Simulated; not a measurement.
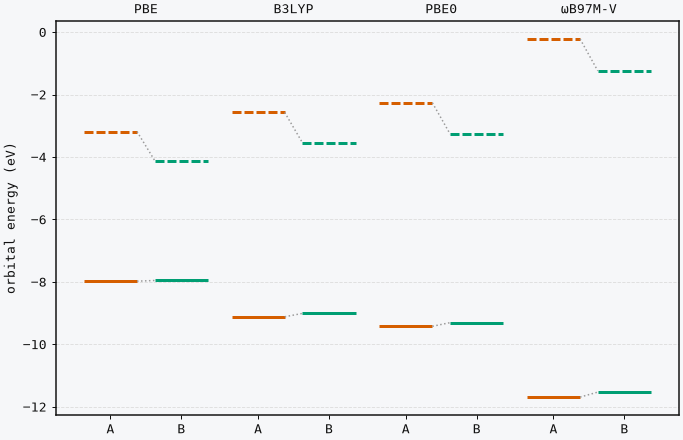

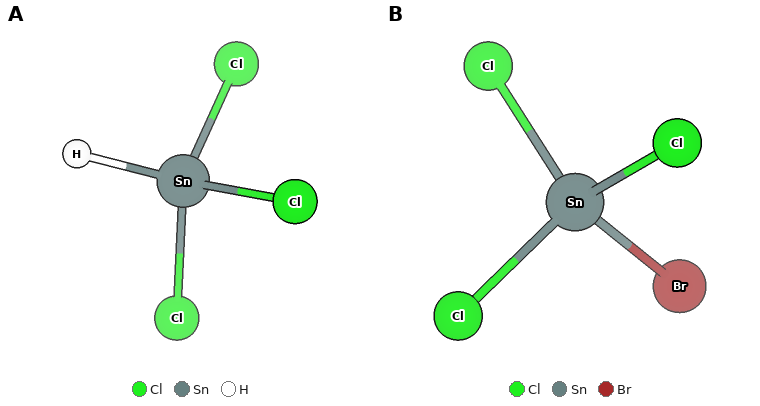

One change: A, SnHCl₃ (SMILES [Cl][SnH]([Cl])[Cl]), becomes B, SnBrCl₃ (SMILES [Cl][Sn]([Cl])([Cl])[Br]). H on Sn is replaced by Br. HOMO (solid) and LUMO (dashed) computed in def2-TZVPP at PBE0-D4/def2-TZVP geometries, both minima by their frequencies, gas phase.

Question: What does the change do to HOMO and LUMO?

Answer: PBE: the HOMO rises by 0.02 eV, the LUMO falls by 0.93 eV, and the separation goes from 4.79 to 3.84 eV. B3LYP: the HOMO rises by 0.11 eV, the LUMO falls by 0.97 eV, and the separation goes from 6.54 to 5.47 eV. PBE0: the HOMO rises by 0.12 eV, the LUMO falls by 1.00 eV, and the separation goes from 7.16 to 6.04 eV. ωB97M-V: the HOMO rises by 0.16 eV, the LUMO falls by 1.02 eV, and the separation goes from 11.47 to 10.29 eV.

Question: Do the functionals agree on the effect?

Answer: They agree on the direction for both levels; the HOMO shift lies between 0.02 and 0.16 eV and the LUMO shift between −1.02 and −0.93 eV, while the separations themselves differ by up to 6.7 eV between functionals.

Known limits of this run: core potentials past krypton; spin-orbit coupling is left out, and with Sn it can shift these values.
